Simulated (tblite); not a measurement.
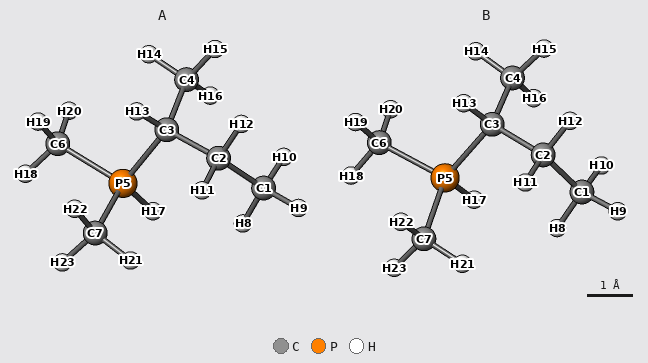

Two geometries of C6H16P (charge +1), drawn at one scale. One is the start of a relaxation, the other its converged end. The picture is a ball-and-stick view, seen from a free direction.

Level of theory: tblite 0.8.0, GFN2-xTB geometry optimisation, gas phase. 

### Which geometry has the lower energy?

Structure B is the relaxed one. After 95 geometry steps the energy has fallen by 0.256 eV. The atom that moves furthest after the best rigid fit is H8 (0.31 Å). By element the largest moves are H 0.31 Å, P 0.20 Å, C 0.18 Å. Among the contacts that change: P5–H17 1.411 → 1.378 Å, C3–C4 1.510 → 1.530 Å, C4–H16 1.107 → 1.088 Å, C1–H8 1.103 → 1.092 Å. Bond angles that change, for instance: C6–P5–H17 115.0° → 106.1°, C3–P5–C7 104.3° → 113.0°, C6–P5–C7 102.2° → 108.8°. The run took 0.75 s on 1 thread of Arm Neoverse V1, with other jobs on the host.
